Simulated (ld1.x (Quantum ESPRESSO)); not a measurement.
# Hydrogen: generating and testing an RRKJ potential

Aim: build the potential from the settings below, then test how well it stands in for the atom: other configurations, scattering, ghost states and the plane-wave cutoff that it needs.

Program: ld1.x (Quantum ESPRESSO) 7.5. Reference atom: PBEsol, scalar-relativistic, spherical and spin-unpolarised. All values are calculated.

## 1. The atom and the settings

Typed settings, in words:

```json
{
 "element": "hydrogen (H, Z = 1)",
 "type": "norm-conserving RRKJ (Kleinman–Bylander form)",
 "frozen core": "none",
 "valence charge": "1",
 "reference configuration": "1s1",
 "partial waves": "1s (bound): rc 0.95 bohr; 2p channel at 0.2 Ry: rc 0.95 bohr",
 "local potential": "the p channel",
 "core correction": "not asked for"
}
```

## 2. The generation run

The input, H.in:

```
 &input
   title='H', zed=1., rel=1, dft='PBESOL', iswitch=3,
   config='1s1 2p-2',
   nld=2, rlderiv=1.05, eminld=-2.0, emaxld=5.0, deld=0.02
 /
 &inputp
   pseudotype=2, tm=.false., rho0=0.005, lloc=1,
   nlcc=.false.,
   file_pseudopw='H.UPF', file_wfcaegen='ae.wfc', file_wfcncgen='nc.wfc', file_beta='beta', file_chi='chi'
 /
2
1S  1  0   1.00   0.00  0.95  0.95  0.0
2P  2  1  -2.00   0.20  0.95  0.95  0.0
 &test
   configts(1)='1s1'
 /
```

Command:

```sh
$ ld1.x < H.in > H.out
```

What the program wrote to H.out (without the banner and most projector matrices):

```text
     Program LD1 v.7.5
     --------------------------- All-electron run ----------------------------

     H
     scalar relativistic calculation

     atomic number is  1.00
     dft =PBESOL   lsd =0 sic =0 latt =0  beta=0.20 tr2=1.0E-14
     Exchange-correlation= PBESOL
                           (   1   4  10   8   0   0   0)
     mesh = 929 r(mesh) =  99.48432 a.u. xmin = -7.00 dx = 0.01250
     1 Ry =  13.60569312 eV, c = 137.03599908

     n l     nl                  e(Ry)          e(Ha)          e(eV)
     1 0     1S 1( 1.00)        -0.4654        -0.2327        -6.3320

     final scf error:  8.6E-15 reached in  12 iterations

     Etot =      -0.900064 Ry,      -0.450032 Ha,     -12.246000 eV

     Ekin =       0.871458 Ry,       0.435729 Ha,      11.856796 eV
     Encl =      -1.865461 Ry,      -0.932731 Ha,     -25.380892 eV
     Eh   =       0.573310 Ry,       0.286655 Ha,       7.800273 eV
     Exc  =      -0.479371 Ry,      -0.239686 Ha,      -6.522177 eV

     normalization and overlap integrals

     s(1S/1S) =  1.000000  <r> =   1.6518  <r2> =    3.7265  r(max) =   1.0513

     ------------------------ End of All-electron run ------------------------

     --------------------- Generating NC pseudopotential ---------------------

      Generating local pot.: lloc=1, matching radius rcloc =   0.9500

      Wfc   1S  rcut= 0.951  Estimated cut-off energy=       48.71 Ry
      Using 4 Bessel functions for this wfc, rho(0) = 0.005
      This function has    0 nodes for 0 < r <    0.951

     ------------------- End of pseudopotential generation -------------------

     [... the all-electron block is printed once more ...]


     Computing logarithmic derivative in   1.04474
     Computing logarithmic derivative in   1.04474
     Computing the partial wave expansion
     R is outside the sphere for l=    0 j= 0.00
       no projector for channel:   1

     ---------------------- Testing the pseudopotential ----------------------

     H
     scalar relativistic calculation

     atomic number is  1.00   valence charge is  1.00
     dft =PBESOL   lsd =0 sic =0 latt =0  beta=0.20 tr2=1.0E-14
     mesh = 929 r(mesh) =  99.48432 xmin = -7.00 dx = 0.01250

     n l     nl             e AE (Ry)        e PS (Ry)    De AE-PS (Ry)
     1 0     1S   1( 1.00)       -0.46539       -0.46539        0.00000

     eps = 9.5E-16  iter = 58

     Etot =      -0.900064 Ry,      -0.450032 Ha,     -12.246000 eV
     Etotps =    -0.898200 Ry,      -0.449100 Ha,     -12.220640 eV

     Ekin =       1.065516 Ry,       0.532758 Ha,      14.497089 eV
     Encl =      -1.727356 Ry,      -0.863678 Ha,     -23.501878 eV
     Ehrt =       0.570741 Ry,       0.285371 Ha,       7.765333 eV
     Ecxc =      -0.481070 Ry,      -0.240535 Ha,      -6.545296 eV
     Epseu=      -0.326032 Ry,      -0.163016 Ha,      -4.435888 eV

     ---------------------- End of pseudopotential test ----------------------
```

Wall time 0.28 s (1 thread of Neoverse-V2, shared host). (Generation and the later configuration tests together.)

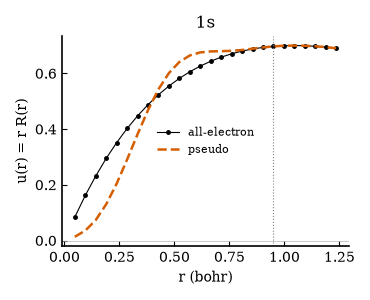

Bound waves of the atom and their pseudo partners (1s), with the matching radii dotted. The curves join 26 sampled radii.

## 3. Transferability test

The input, H.test.in:

```
 &input
   title='H', zed=1., rel=1, dft='PBESOL', iswitch=2,
   config='1s1 2p-2'
 /
 &test
   file_pseudo='H.UPF', nconf=2,
   configts(1)='1s1',
   configts(2)='1s0.5'
 /
```

Command:

```sh
$ ld1.x < H.test.in > H.test.out
```

H.test.out, the pseudopotential blocks:

```text
     ---------------------- Testing the pseudopotential ----------------------

     H
     scalar relativistic calculation

     atomic number is  1.00   valence charge is  1.00
     dft =PBESOL   lsd =0 sic =0 latt =0  beta=0.20 tr2=1.0E-14
     mesh = 929 r(mesh) =  99.48432 xmin = -7.00 dx = 0.01250

     n l     nl             e AE (Ry)        e PS (Ry)    De AE-PS (Ry)
     1 0     1S   1( 1.00)       -0.46539       -0.46539        0.00000

     eps = 9.0E-15  iter = 54

     Etot =      -0.900064 Ry,      -0.450032 Ha,     -12.246000 eV
     Etotps =    -0.898200 Ry,      -0.449100 Ha,     -12.220640 eV

     Ekin =       1.065516 Ry,       0.532758 Ha,      14.497089 eV
     Encl =      -1.727356 Ry,      -0.863678 Ha,     -23.501878 eV
     Ehrt =       0.570741 Ry,       0.285371 Ha,       7.765333 eV
     Ecxc =      -0.481070 Ry,      -0.240535 Ha,      -6.545296 eV
     Epseu=      -0.326032 Ry,      -0.163016 Ha,      -4.435888 eV

     ---------------------- End of pseudopotential test ----------------------

     ---------------------- Testing the pseudopotential ----------------------

     H
     scalar relativistic calculation

     atomic number is  1.00   valence charge is  1.00
     dft =PBESOL   lsd =0 sic =0 latt =0  beta=0.20 tr2=1.0E-14
     mesh = 929 r(mesh) =  99.48432 xmin = -7.00 dx = 0.01250

     n l     nl             e AE (Ry)        e PS (Ry)    De AE-PS (Ry)
     1 0     1S   1( 0.50)       -0.91309       -0.91170       -0.00139

     eps = 6.4E-15  iter = 63

     Etot =      -0.557674 Ry,      -0.278837 Ha,      -7.587536 eV
     Etotps =    -0.556139 Ry,      -0.278069 Ha,      -7.566652 eV
     dEtot_ae =       0.342391 Ry
     dEtot_ps =       0.342062 Ry,   Delta E=       0.000329 Ry

     Ekin =       0.665704 Ry,       0.332852 Ha,       9.057367 eV
     Encl =      -0.956296 Ry,      -0.478148 Ha,     -13.011076 eV
     Ehrt =       0.162241 Ry,       0.081121 Ha,       2.207403 eV
     Ecxc =      -0.223023 Ry,      -0.111512 Ha,      -3.034386 eV
     Epseu=      -0.204764 Ry,      -0.102382 Ha,      -2.785959 eV

     ---------------------- End of pseudopotential test ----------------------
```

Excitation and ionisation energies from 1s1, with the error of the potential.

| valence configuration | charge | ΔE all-electron (eV) | error AE − PS (meV) |
| --- | --- | --- | --- |
| 1s0.5 | +0.5 | 4.658 | +4.5 |

## 4. Logarithmic derivatives

Taken from the files of the generation run. The phase is arctan(r·u′/u) with u = r·R, unwrapped, with energies in Ry. A pole is an energy at which the radial function vanishes at the test radius. The pseudo phase is shifted by a multiple of π to meet the all-electron one at the reference energy. Levels narrower than the energy grid can be missing from the poles. The last column is the largest difference on the grid between −1 and +1 Ry.

```tsv
channel	radius (bohr)	reference (Ry)	poles AE	poles PS	window around the reference with phases within 0.05 rad (Ry)	largest difference near zero (rad)
s	1.04	-0.47	4.80	none	the whole range	0.003
p	1.04	0.20	none	none	the whole range	0.000
```

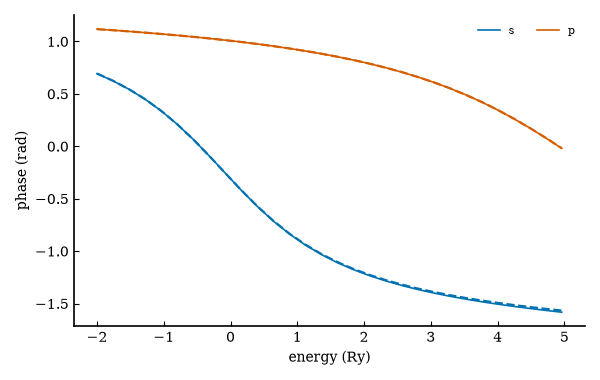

Phases by channel: all-electron solid, pseudo dashed.

## 5. Cutoff and ghost test in a Bessel basis

A separate test, outside the generator: the pseudo-atom's Hamiltonian at the reference potential is diagonalised in spherical Bessel functions j_l(qr) that vanish at 20 bohr, with q² up to the cutoff.

All-electron valence levels (Ry): 1s -0.4654. The lowest levels of each channel (Ry) by cutoff; the last column sums, over occupied levels, occupation times the distance from the level at 400 Ry. A positive value at high cutoff is not a bound level.

| cutoff (Ry) | s #1 | p #1 | d #1 | f #1 | Σ f·Δε (mRy) |
| --- | --- | --- | --- | --- | --- |
| 8 | -0.3849 | 0.0306 | 0.0772 | 0.1193 | 80.5 |
| 15 | -0.4041 | 0.0306 | 0.0772 | 0.1193 | 61.3 |
| 21 | -0.4094 | 0.0306 | 0.0772 | 0.1193 | 56.0 |
| 35 | -0.4108 | 0.0306 | 0.0772 | 0.1193 | 54.6 |
| 50 | -0.4114 | 0.0306 | 0.0772 | 0.1193 | 54.0 |
| 60 | -0.4128 | 0.0306 | 0.0772 | 0.1193 | 52.6 |
| 90 | -0.4238 | 0.0306 | 0.0772 | 0.1193 | 41.6 |
| 120 | -0.4428 | 0.0306 | 0.0772 | 0.1193 | 22.5 |
| 140 | -0.4558 | 0.0306 | 0.0772 | 0.1193 | 9.6 |
| 160 | -0.4622 | 0.0306 | 0.0772 | 0.1193 | 3.1 |
| 180 | -0.4647 | 0.0306 | 0.0772 | 0.1193 | 0.6 |
| 230 | -0.4653 | 0.0306 | 0.0772 | 0.1193 | 0.1 |
| 400 | -0.4654 | 0.0306 | 0.0772 | 0.1193 | 0.0 |

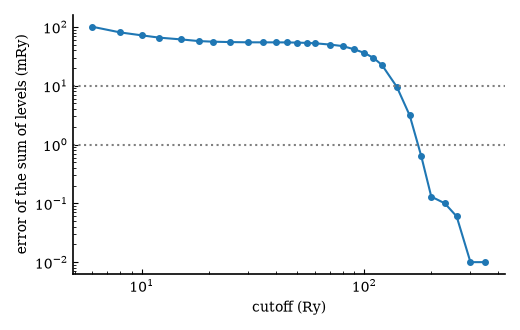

Occupation-weighted error of the valence levels against the cutoff; the dotted lines mark 10 and 1 mRy.

The sum stays within 10 mRy from 140 Ry and within 1 mRy from 180 Ry. The sum leaves out empty levels, which can need more. Ghost test: no level below the all-electron spectrum of its channel (s, p, d, f tested).

## 6. Summary of results

| quantity | value |
| --- | --- |
| cutoffs for 10 and 1 mRy, occupied levels | 140 Ry and 180 Ry |
| bound ghosts | none found |
| largest test error (AE − PS) | +4.5 meV, for 1s0.5 |
| largest phase difference near zero energy, channels read | 0.003 rad |

**Reading.** The worst unpolarised test, 1s0.5, is off by 4.5 meV on 4.7 eV; by total energies transferability rates as very good. By its cutoff, 140 Ry for the looser tolerance, it is very hard. No bound ghost shows below the valence levels. Near zero energy the phases of the channels with partial waves agree within 0.003 rad. These are tests on the free atom; a crystal test is still owed.
